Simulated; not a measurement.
# Cl on Pt(100): change of the work function

Wanted: Δφ(θ) for Cl/Pt(100), starting from the hollow site.

Program: an electronic-structure code. Level of theory: plane-wave DFT, PBE, built-in PAW. Results are calculated unless marked as measured.

**1. Set-up**

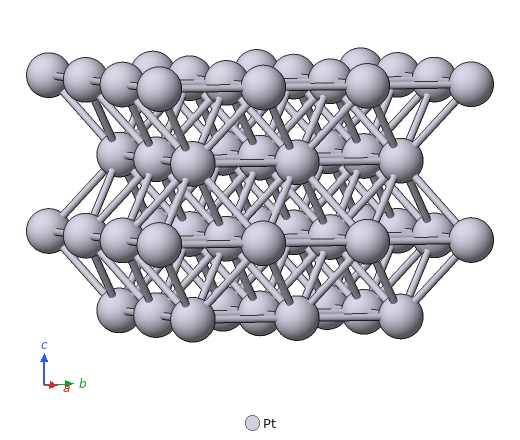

The starting structure, seen from the side, with the c axis up (platinum light grey). 3×3×1 cells are drawn. Some periodic images of atoms are drawn too.

The cell holds 4 atoms: 4 Pt. Cell: a = 2.772 Å, b = 2.772 Å, c = 23.880 Å, α = 90.0°, β = 90.0°, γ = 90.0°. Vacuum lies along c.

Coordinates:

```cif
data_structure
_symmetry_space_group_name_H-M 'P 1'
_symmetry_Int_Tables_number 1
_cell_length_a 2.7719
_cell_length_b 2.7719
_cell_length_c 23.8800
_cell_angle_alpha 90.000
_cell_angle_beta 90.000
_cell_angle_gamma 90.000
_cell_volume 183.47
loop_
_atom_site_label
_atom_site_type_symbol
_atom_site_fract_x
_atom_site_fract_y
_atom_site_fract_z
_atom_site_occupancy
Pt1 Pt 0.50000 0.50000 0.37688 1
Pt2 Pt 0.00000 0.00000 0.45896 1
Pt3 Pt 0.50000 0.50000 0.54104 1
Pt4 Pt 0.00000 0.00000 0.62312 1
```

**2. The clean slab**

The bare slab comes first, as the zero from which every change is counted. The two lowest layers are held at bulk places and the upper ones relax. The dipole correction removes the false field that a one-sided slab makes across the periodic vacuum, so each face gets a flat vacuum level of its own.

Input file input.yaml:

```yaml
crystal:
  lattice:
    - [2.7718585823, 0.0, 0.0]
    - [0.0, 2.7718585823, 0.0]
    - [0.0, 0.0, 23.88]
  atoms:
    - { symbol: Pt, position: [0.5, 0.5, 0.3768844221] }
    - { symbol: Pt, position: [0.0, 0.0, 0.458961474] }
    - { symbol: Pt, position: [0.5, 0.5, 0.541038526] }
    - { symbol: Pt, position: [0.0, 0.0, 0.6231155779] }
kpoints:
  mp_grid: { grid: [12, 12, 1] }
hamiltonian:
  xc: pbe
scf:
  occupations: { method: fermi_dirac, width: 0.1 }
  convergence: { dr2_threshold: 1.0e-08 }
efield:
  axis: 3
  dipole_correction: true
  ramp_position: 0.97
  ramp_width: 0.06
relax:
  f_tol: 0.02
  max_steps: 60
  constraints: [{ sites: [0, 1] }]
output:
  write_potential: true
  write_density: true
  volumetric_format: npy
```

Launch:

```bash
> dft run input.yaml --threads 4 --pin off --max-ram 16384MiB --backend cpu --events-out ev --progress --plain --runs-dir out
```

Numbers of over 12 decimals in the logs are rounded to 6 here.

The log of the run:

```text
Engine: dft, aarch64-unknown-linux-gnu
Pseudopotentials: kind: paw
Pseudopotential: Pt, paw, valence charge 18, recommended cutoff 420 eV (normal), Pt.paw
Functional definition: PBE
  parameter kappa = 0.804
  parameter beta = 0.066725
  exchange = pbe_x(kappa = kappa, mu = beta*pi^2/3)
  correlation = pbe_c(beta = beta)
Crystal: 4 atoms, lattice volume = 183.475 Å³
Basis set: ecut = 420 eV, 3659 PW (Γ), exchange–correlation on 40×40×320 points (8 copies of the dense FFT grid, shifted against one another)
Bands: 44, of which v1, the nominal top of the filled ones, is band 36 counted from 1 (35 counted from 0)
Symmetry: 8 space group operations
k-points: 28 of 144
Non-local potential: Pt, projectors of the file, l = 0: 3, l = 1: 2, l = 2: 2, l = 3: 1
PAW form: soft (Blöchl's): semilocal exchange-correlation on the pseudo side does not see the compensation charge
PAW one-centre angular grid: Pt, 590 points (default); XC on 64 Gauss nodes
Initial density: superposition of atomic densities (neutral atoms: chi_scale 0, normalization atom), corrected by the library's trained network
Initial wavefunctions: pseudopotential atomic-orbital guess
Functional: x = pbe(κ = 0.804, μ = 0.219515), c = pbe(β = 0.066725)
SCF iter   1: F=—  HF=-50090.468609 eV  |F-HF|=—  |Δ(HF+E_count)|=         —  Δρ=8.04e-3  dr2=7.30e-1  ethr=1.77e-3  p=0.000 e·Å  D=1.04e-13 V/Å  ΔV_dip=-0.00 eV  dr2_dipole=4.98e-7  V_vac-E_F(+/−)=5.19/5.19 eV  ⟨swp⟩=8.3  Hψ=5558  notcnv=0  defer=9
efield: sawtooth ramp at fractional position 0.9700 (set: `efield.ramp_position`, or a place that a band, a saddle search or an elastic batch's reference lends), width 0.0600; the density the first Hamiltonian is built on has a dipole p = 0.000 e·Å; the dipole correction subtracts the counter field D = 1.04e-13 V/Å, which shifts the + side's vacuum level by -0.00 eV against the − side's; the planar-averaged density in the ramp window peaks in size at 3.8e-6 e/Å³
preconditioner: auto → LDOS  [metal: Δε(μ)=0.022 eV  Ē_g=7.459 eV  σ=0.100 eV  W_gap=0.05  n_scr=36 (ndim 8)  ℏωp=17.3 eV  f_vac=0.607  D(μ)=6.87/eV (n_scr^D=54)  β→1.0]
SCF iter   2: F=—  HF=-50090.449355 eV  |F-HF|=—  |Δ(HF+E_count)|=   1.93e-2  Δρ=5.49e-3  dr2=9.54e-2  ethr=1.01e-3  p=0.000 e·Å  D=3.52e-5 V/Å  ΔV_dip=-0.00 eV  dr2_dipole=5.42e-7  V_vac-E_F(+/−)=5.66/5.67 eV  ⟨swp⟩=2.4  Hψ=1628  notcnv=0  defer=30
SCF iter   3: F=—  HF=-50090.441055 eV  |F-HF|=—  |Δ(HF+E_count)|=   8.30e-3  Δρ=1.95e-3  dr2=6.90e-2  ethr=1.33e-4  p=0.000 e·Å  D=4.87e-6 V/Å  ΔV_dip=-0.00 eV  dr2_dipole=4.18e-8  V_vac-E_F(+/−)=5.55/5.55 eV  ⟨swp⟩=2.0  Hψ=1911  notcnv=0  defer=30
SCF iter   4: F=—  HF=-50090.437309 eV  |F-HF|=—  |Δ(HF+E_count)|=   3.75e-3  Δρ=6.62e-4  dr2=1.10e-3  ethr=9.59e-5  p=0.000 e·Å  D=7.89e-7 V/Å  ΔV_dip=-0.00 eV  dr2_dipole=9.83e-10  V_vac-E_F(+/−)=5.66/5.66 eV  ⟨swp⟩=1.8  Hψ=1304  notcnv=0  defer=30
SCF iter   5: F=—  HF=-50090.437574 eV  |F-HF|=—  |Δ(HF+E_count)|=   2.65e-4  Δρ=2.48e-4  dr2=1.11e-4  ethr=1.52e-6  p=0.000 e·Å  D=8.19e-7 V/Å  ΔV_dip=-0.00 eV  dr2_dipole=2.05e-10  V_vac-E_F(+/−)=5.65/5.65 eV  ⟨swp⟩=2.8  Hψ=2122  notcnv=0  defer=30
SCF iter   6: F=—  HF=-50090.437595 eV  |F-HF|=—  |Δ(HF+E_count)|=   2.06e-5  Δρ=5.85e-5  dr2=1.53e-5  ethr=1.55e-7  p=-0.000 e·Å  D=-4.67e-8 V/Å  ΔV_dip=0.00 eV  dr2_dipole=3.46e-11  V_vac-E_F(+/−)=5.64/5.64 eV  ⟨swp⟩=2.1  Hψ=1826  notcnv=0  defer=30
SCF iter   7: F=—  HF=-50090.437619 eV  |F-HF|=—  |Δ(HF+E_count)|=   2.43e-5  Δρ=2.04e-5  dr2=1.14e-6  ethr=2.12e-8  p=-0.000 e·Å  D=-2.67e-7 V/Å  ΔV_dip=0.00 eV  dr2_dipole=3.82e-11  V_vac-E_F(+/−)=5.64/5.64 eV  ⟨swp⟩=2.3  Hψ=1864  notcnv=0  defer=30
SCF iter   8: F=—  HF=-50090.437617 eV  |F-HF|=—  |Δ(HF+E_count)|=   1.89e-6  Δρ=8.32e-6  dr2=3.11e-7  ethr=1.58e-9  p=0.000 e·Å  D=8.03e-9 V/Å  ΔV_dip=-0.00 eV  dr2_dipole=2.56e-13  V_vac-E_F(+/−)=5.64/5.64 eV  ⟨swp⟩=3.0  Hψ=2287  notcnv=0  defer=28
SCF iter   9: F=—  HF=-50090.437617 eV  |F-HF|=—  |Δ(HF+E_count)|=   1.58e-8  Δρ=1.89e-6  dr2=2.08e-8  ethr=4.31e-10  p=-0.000 e·Å  D=-4.39e-8 V/Å  ΔV_dip=0.00 eV  dr2_dipole=1.32e-12  V_vac-E_F(+/−)=5.64/5.64 eV  ⟨swp⟩=2.0  Hψ=1753  notcnv=0  defer=28
SCF iter  10: F=-50090.437617 eV  HF=-50090.437617 eV  |F-HF|=2.75e-9  |Δ(HF+E_count)|=   8.80e-9  Δρ=3.52e-7  dr2=3.02e-10  ethr=1.39e-11  p=-0.000 e·Å  D=-1.79e-8 V/Å  ΔV_dip=0.00 eV  dr2_dipole=1.19e-13  V_vac-E_F(+/−)=5.64/5.64 eV  ⟨swp⟩=10.2  Hψ=8697  notcnv=0
SCF 1 converged in 10 iterations: F = -50090.437617 eV  dr2 = 3.02e-10
  greatest PAW one-centre occupation: 1.000 electrons in one spin orbital (limit 2), on the Pt atom at site 2 (counted from 0), in its partial waves of l = 0
relax step   1: F+E_penalty+E_count = -50090.43761743 eV  Δ(F+E_penalty+E_count) = +0.000e0 eV  max|allowed force component| = 2.113e-1 eV/Å  Δτ_max = 0.0000 Å  (10 SCF iters, accepted)
Initial density: handed on by an earlier stage of this run
Initial wavefunctions: those handed on with the density
iter 1 solved again at ethr=1.68e-4 eV; its pass at ethr=3.10e-3 eV (dr2=1.21e-1 eV) is discarded
SCF iter   1: F=—  HF=-50090.448861 eV  |F-HF|=—  |Δ(HF+E_count)|=         —  Δρ=7.20e-3  dr2=1.44e-1  ethr=1.68e-4  p=0.000 e·Å  D=1.16e-7 V/Å  ΔV_dip=-0.00 eV  dr2_dipole=2.86e-2  V_vac-E_F(+/−)=5.68/5.68 eV  ⟨swp⟩=2.0  Hψ=4900  notcnv=0  defer=32
efield: sawtooth ramp at fractional position 0.9700 (set: `efield.ramp_position`, or a place that a band, a saddle search or an elastic batch's reference lends), width 0.0600; the density the first Hamiltonian is built on has a dipole p = 0.000 e·Å; the dipole correction subtracts the counter field D = 1.16e-7 V/Å, which shifts the + side's vacuum level by -0.00 eV against the − side's; the planar-averaged density in the ramp window peaks in size at 7.2e-7 e/Å³
eigensolver tolerance schedule calibrated: the retry pair's looser diagonalisation under-reported the residual by θ = 0.16 (0.12/decade); ethr = c·dr2/N_el runs at the constant in force after the calibration composes with the one it found (an armed cap, an earlier calibration), c = 6.5e-2
preconditioner: auto → LDOS  [metal: Δε(μ)=0.007 eV  Ē_g=7.403 eV  σ=0.100 eV  W_gap=0.02  n_scr=36 (ndim 8)  ℏωp=17.3 eV  f_vac=0.602  D(μ)=7.40/eV (n_scr^D=64)  β→1.0]
SCF iter   2: F=—  HF=-50090.446790 eV  |F-HF|=—  |Δ(HF+E_count)|=   2.07e-3  Δρ=3.16e-3  dr2=5.27e-2  ethr=1.30e-4  p=0.004 e·Å  D=4.28e-3 V/Å  ΔV_dip=-0.10 eV  dr2_dipole=1.12e-2  V_vac-E_F(+/−)=5.57/5.67 eV  ⟨swp⟩=2.0  Hψ=2079  notcnv=0  defer=32
[...]
SCF iter   4: F=—  HF=-50090.445358 eV  |F-HF|=—  |Δ(HF+E_count)|=   1.13e-3  Δρ=1.63e-4  dr2=6.22e-5  ethr=9.24e-6  p=-0.000 e·Å  D=-5.09e-5 V/Å  ΔV_dip=0.00 eV  dr2_dipole=3.74e-6  V_vac-E_F(+/−)=5.65/5.65 eV  ⟨swp⟩=2.0  Hψ=1819  notcnv=0  defer=33
SCF iter   5: F=—  HF=-50090.445347 eV  |F-HF|=—  |Δ(HF+E_count)|=   1.14e-5  Δρ=5.80e-5  dr2=2.88e-5  ethr=8.64e-8  p=-0.000 e·Å  D=-5.54e-5 V/Å  ΔV_dip=0.00 eV  dr2_dipole=1.59e-7  V_vac-E_F(+/−)=5.65/5.65 eV  ⟨swp⟩=3.0  Hψ=2355  notcnv=0  defer=33
SCF iter   6: F=—  HF=-50090.445350 eV  |F-HF|=—  |Δ(HF+E_count)|=   3.11e-6  Δρ=2.93e-5  dr2=1.00e-5  ethr=4.00e-8  p=-0.000 e·Å  D=-9.50e-5 V/Å  ΔV_dip=0.00 eV  dr2_dipole=4.97e-10  V_vac-E_F(+/−)=5.65/5.65 eV  ⟨swp⟩=1.0  Hψ=1199  notcnv=0  defer=33
SCF iter   7: F=—  HF=-50090.445343 eV  |F-HF|=—  |Δ(HF+E_count)|=   6.53e-6  Δρ=1.44e-5  dr2=1.38e-6  ethr=1.39e-8  p=-0.000 e·Å  D=-1.18e-4 V/Å  ΔV_dip=0.00 eV  dr2_dipole=5.10e-9  V_vac-E_F(+/−)=5.65/5.65 eV  ⟨swp⟩=1.1  Hψ=1219  notcnv=0  defer=33
SCF iter   8: F=—  HF=-50090.445344 eV  |F-HF|=—  |Δ(HF+E_count)|=   6.77e-7  Δρ=5.00e-6  dr2=9.92e-8  ethr=1.91e-9  p=-0.000 e·Å  D=-1.35e-4 V/Å  ΔV_dip=0.00 eV  dr2_dipole=3.42e-10  V_vac-E_F(+/−)=5.65/5.65 eV  ⟨swp⟩=2.0  Hψ=1449  notcnv=0  defer=33
SCF iter   9: F=—  HF=-50090.445344 eV  |F-HF|=—  |Δ(HF+E_count)|=   1.17e-7  Δρ=1.59e-6  dr2=1.06e-8  ethr=1.38e-10  p=-0.000 e·Å  D=-1.32e-4 V/Å  ΔV_dip=0.00 eV  dr2_dipole=1.56e-10  V_vac-E_F(+/−)=5.65/5.65 eV  ⟨swp⟩=2.1  Hψ=1693  notcnv=0  defer=33
SCF iter  10: F=-50090.445344 eV  HF=-50090.445344 eV  |F-HF|=4.93e-9  |Δ(HF+E_count)|=   2.56e-8  Δρ=6.75e-7  dr2=2.59e-9  ethr=1.39e-11  p=-0.000 e·Å  D=-1.31e-4 V/Å  ΔV_dip=0.00 eV  dr2_dipole=4.34e-11  V_vac-E_F(+/−)=5.65/5.65 eV  ⟨swp⟩=9.1  Hψ=7976  notcnv=0
SCF 3 converged in 10 iterations: F = -50090.445344 eV  dr2 = 2.59e-9
relax step   3: F+E_penalty+E_count = -50090.44534417 eV  Δ(F+E_penalty+E_count) = -7.708e-3 eV  max|allowed force component| = 2.648e-2 eV/Å  Δτ_max = 0.0673 Å  (10 SCF iters, accepted)
SCF iter   1: F=—  HF=-50090.445437 eV  |F-HF|=—  |Δ(HF+E_count)|=         —  Δρ=3.18e-4  dr2=1.94e-4  ethr=7.05e-6  p=-0.000 e·Å  D=-1.31e-4 V/Å  ΔV_dip=0.00 eV  dr2_dipole=2.64e-5  V_vac-E_F(+/−)=5.66/5.65 eV  ⟨swp⟩=2.1  Hψ=2394  notcnv=0  defer=32
efield: sawtooth ramp at fractional position 0.9700 (set: `efield.ramp_position`, or a place that a band, a saddle search or an elastic batch's reference lends), width 0.0600; the density the first Hamiltonian is built on has a dipole p = -0.000 e·Å; the dipole correction subtracts the counter field D = -1.31e-4 V/Å, which shifts the + side's vacuum level by +0.00 eV against the − side's; the planar-averaged density in the ramp window peaks in size at 4.8e-7 e/Å³
preconditioner: auto → LDOS  [metal: Δε(μ)=0.022 eV  Ē_g=7.459 eV  σ=0.100 eV  W_gap=0.06  n_scr=36 (ndim 8)  ℏωp=17.3 eV  f_vac=0.605  D(μ)=7.26/eV (n_scr^D=64)  β→1.0]
SCF iter   2: F=—  HF=-50090.445425 eV  |F-HF|=—  |Δ(HF+E_count)|=   1.19e-5  Δρ=1.34e-4  dr2=8.54e-5  ethr=2.70e-7  p=0.000 e·Å  D=5.04e-5 V/Å  ΔV_dip=-0.00 eV  dr2_dipole=1.99e-5  V_vac-E_F(+/−)=5.65/5.65 eV  ⟨swp⟩=2.9  Hψ=2553  notcnv=0  defer=32
SCF iter   3: F=—  HF=-50090.445416 eV  |F-HF|=—  |Δ(HF+E_count)|=   9.02e-6  Δρ=4.28e-5  dr2=1.09e-5  ethr=1.19e-7  p=-0.000 e·Å  D=-1.63e-4 V/Å  ΔV_dip=0.00 eV  dr2_dipole=2.88e-7  V_vac-E_F(+/−)=5.66/5.65 eV  ⟨swp⟩=2.0  Hψ=1825  notcnv=0  defer=32
SCF iter   4: F=—  HF=-50090.445411 eV  |F-HF|=—  |Δ(HF+E_count)|=   5.54e-6  Δρ=1.49e-5  dr2=5.94e-7  ethr=1.51e-8  p=-0.000 e·Å  D=-1.36e-4 V/Å  ΔV_dip=0.00 eV  dr2_dipole=3.80e-9  V_vac-E_F(+/−)=5.66/5.65 eV  ⟨swp⟩=2.0  Hψ=1747  notcnv=0  defer=32
SCF iter   5: F=—  HF=-50090.445412 eV  |F-HF|=—  |Δ(HF+E_count)|=   1.84e-6  Δρ=5.87e-6  dr2=3.03e-7  ethr=8.25e-10  p=-0.000 e·Å  D=-1.31e-4 V/Å  ΔV_dip=0.00 eV  dr2_dipole=1.47e-9  V_vac-E_F(+/−)=5.66/5.65 eV  ⟨swp⟩=2.9  Hψ=2117  notcnv=0  defer=32
SCF iter   6: F=—  HF=-50090.445412 eV  |F-HF|=—  |Δ(HF+E_count)|=   4.17e-8  Δρ=3.53e-6  dr2=1.11e-7  ethr=4.20e-10  p=-0.000 e·Å  D=-1.33e-4 V/Å  ΔV_dip=0.00 eV  dr2_dipole=7.73e-10  V_vac-E_F(+/−)=5.66/5.65 eV  ⟨swp⟩=1.1  Hψ=1201  notcnv=0  defer=32
SCF iter   7: F=-50090.445413 eV  HF=-50090.445413 eV  |F-HF|=8.53e-9  |Δ(HF+E_count)|=   3.68e-8  Δρ=1.34e-6  dr2=8.34e-9  ethr=1.39e-11  p=-0.000 e·Å  D=-1.32e-4 V/Å  ΔV_dip=0.00 eV  dr2_dipole=3.90e-12  V_vac-E_F(+/−)=5.66/5.65 eV  ⟨swp⟩=9.0  Hψ=8757  notcnv=0
SCF 4 converged in 7 iterations: F = -50090.445413 eV  dr2 = 8.34e-9
relax step   4: F+E_penalty+E_count = -50090.44541254 eV  Δ(F+E_penalty+E_count) = -6.837e-5 eV  max|allowed force component| = 8.249e-4 eV/Å  Δτ_max = 0.0046 Å  (7 SCF iters, accepted)
NSCF: frozen V_eff on 28 k-points
the band table was solved once a step of the walk had ended and its energy, with any forces and stress, was formed, with the checks that follow a solve (6532 applications of the Hamiltonian). They found nothing against the state; the energy, forces and stress were not computed again (output.eigenvalues in the input reference)
WARN: The output density's exchange-correlation potential varies sharply where the density is thin. Do not read a vacuum level from v_tot or v_xc, or from such a field of the output density. On a cell that repeats whose density bears no net charge and no dipole along the vacuum's axis use v_es (v_loc + v_h of the components); under efield.dipole_correction with no amplitude use v_es + v_field, which holds any externa [...]
SCF converged after 7 iterations
Free energy (F): -50090.445413 eV
Harris-Foulkes:  -50090.445413 eV  (|F-HF|=8.53e-9)
Internal energy: -50090.216692 eV  (E = F + TS)
E sigma→0 (E₀):  -50090.331052 eV
Entropy (-TS):   -0.228721 eV (-57.180 meV/atom)
Fermi energy:    3.855133 eV
Dipole field:    D = -0.000129 V/Å  (p = -0.000131 e·Å, saw-weighted, corrected)
Work function:   Φ+ = 5.6553 eV   Φ− = 5.6522 eV
Levels:          The Fermi level and band energies are counted from a zero that moves with the ramp; work functions are not
--- Per-component energies (eV) ---
  E_band       = -1889.403345
  E_kinetic    = 2546.711662
  E_local      = -116444.306202  (includes V_loc(G=0)·N_el)
  E_nonlocal   = 801.046174
  E_hartree    = 56784.297527
  E_xc         = -1043.845394
  E_vxc        = -1206.741734  (∫ρ·V_xc dr)
  E_paw        = -37816.425362  (= ΣΔE_a)
  E_vpaw       = -1154.697666  (= ΣTr[D̂ρ^β])
  E_aug_tail   = 0.000804  (compensation charges beyond the density's cutoff)
  E_efield     = 0.000000  (sawtooth field / dipole correction)
  E_vefield    = 0.000241  (∫n·V_field dr)
  E_ewald      = 45082.304099
  E_smearing   = -0.228721  (= −TS)
  E_closure    = -0.000000  (closes the sum)
  Σ components = -50090.445413   (vs F -50090.445413, Δ=0.00e0)
--- Forces (eV/Å), atoms counted from 1 ---
  atom   1  Pt    -0.00000000     0.00000000    -0.09145915
  atom   2  Pt     0.00000000     0.00000000     0.09063185
  atom   3  Pt     0.00000000     0.00000000     0.00002566
  atom   4  Pt     0.00000000     0.00000000     0.00082491
  max |Σ_I F_I| component: 2.33e-5 eV/Å
--- Band table (eV; the first three rows and the last of 28) ---
  k-point 0: bands = [... 32 lower, 3.1245, 3.2159, 3.2159, 3.8341, 4.0018, 4.1157, 4.1157, 4.1269, ... 4 higher]
  k-point 1: bands = [... 32 lower, 2.7441, 2.7810, 3.4747, 3.5937, 3.6566, 3.8896, 4.1778, 4.7078, ... 4 higher]
  k-point 2: bands = [... 32 lower, 2.4631, 2.4811, 3.4027, 3.4128, 3.4257, 3.8354, 4.1687, 5.6199, ... 4 higher]
  k-point 27: bands = [... 32 lower, 4.3781, 4.3925, 4.9579, 4.9788, 7.2040, 7.2040, 9.9928, 9.9928, ... 4 higher]
--- Relaxed structure (4 steps of the walk, 4 accepted, 0 SCFs on fresh bases) ---
  F+E_penalty+E_count = -50090.44541254 eV   max|allowed force component| = 8.249e-4 eV/Å
  atoms:
    - { symbol: Pt, position: [0.5, 0.5, 0.3768844221] }
    - { symbol: Pt, position: [0.0, 0.0, 0.458961474] }
    - { symbol: Pt, position: [0.5, 0.5, 0.542925] }
    - { symbol: Pt, position: [0, 0.0, 0.625565] }
```

Elapsed: 23 s, on 4 threads of Arm Neoverse V1, shared host; peak memory 0.54 GiB.

Relaxation path:

| step | energy less that of the first step (eV) | largest force component (eV/Å) |
| --- | --- | --- |
| 1 | 0.0000 | 0.2113 |
| 2 | 0.0000 | 0.1645 |
| 3 | -0.0077 | 0.0265 |
| 4 | -0.0078 | 0.0008 |

The run keeps the 8 symmetry operations that it works with, so distortions that break them were not tested.

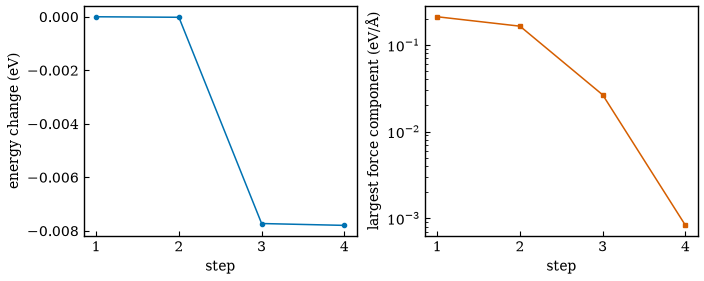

Energy and largest force along the relaxation.

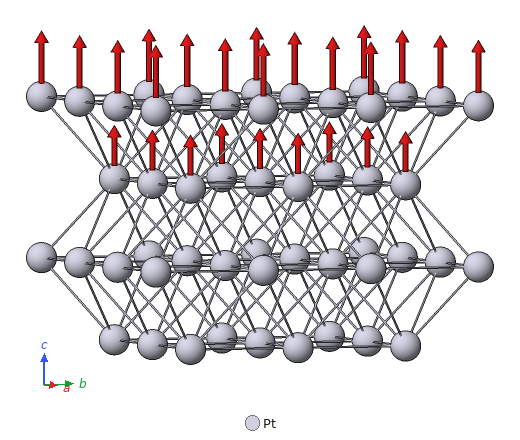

Displacements in the relaxation, exaggerated; the longest in the cell stands for 0.06 Å. 3×3×1 cells are drawn. Some periodic images of atoms are drawn too.

The atoms that moved most (Å):

| atom | dx | dy | dz | length |
| --- | --- | --- | --- | --- |
| Pt4 | 0.000 | 0.000 | 0.058 | 0.058 |
| Pt3 | 0.000 | 0.000 | 0.045 | 0.045 |

Final coordinates:

```xyz
4
Lattice="2.7719 0.0000 0.0000 0.0000 2.7719 0.0000 0.0000 0.0000 23.8800" Properties=species:S:1:pos:R:3
Pt    1.3859    1.3859    9.0000
Pt    0.0000    0.0000   10.9600
Pt    1.3859    1.3859   12.9651
Pt    0.0000    0.0000   14.9385
```

This step gave:

- energy at zero smearing: -50090.3311 eV
- work function, upper face: 5.655 eV
- dipole along the normal: -1.31e-4 e·Å

Running mean over 1.96 Å of the planar mean; the ramp of the sawtooth is left out. Table of electron's electrostatic potential energy less the Fermi level by z:

| z (Å) | electron's electrostatic potential energy less the Fermi level (eV) |
| --- | --- |
| 3 | 5.65 |
| 4 | 5.65 |
| 5 | 5.65 |
| 6 | 5.61 |
| 7 | 4.96 |
| 8 | -3.03 |
| 9 | -11.3 |
| 10 | -12.0 |
| 11 | -12.1 |
| 12 | -11.7 |
| 13 | -12.1 |
| 14 | -11.8 |
| 15 | -11.1 |
| 16 | -2.23 |
| 17 | 5.07 |
| 18 | 5.62 |
| 19 | 5.65 |
| 20 | 5.66 |

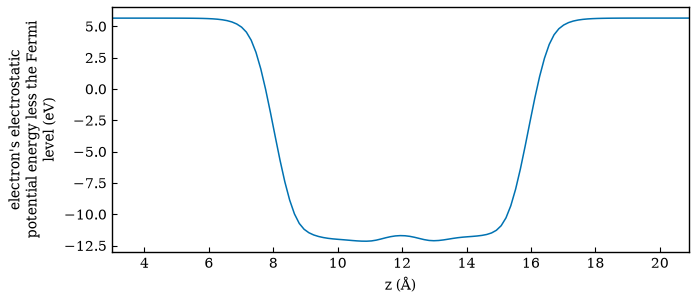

Electron's electrostatic potential energy less the Fermi level, plotted against z.

The relaxation took 4 steps and lowered the energy by 0.0078 eV; the largest force on the free atoms ends at 8.2e-4 eV/Å.

The work function of the upper face is 5.66 eV.

(Continued in part 2 of 4.)

[Logs are printed without paths, hosts, clocks, repeated set-up lines and the standing remarks that a program may print on its own settings, such as how far it seeks lower states.]

[Hosts, paths, dates, database ids (printed as entryN), source tags and the programs' standing remarks are cut or masked in the printed files.]

[Maps of the electrostatic potential energy from the program leave out the sawtooth potential of an applied field or a dipole correction, so their vacuum need not be flat; planar profiles and work functions include it.]
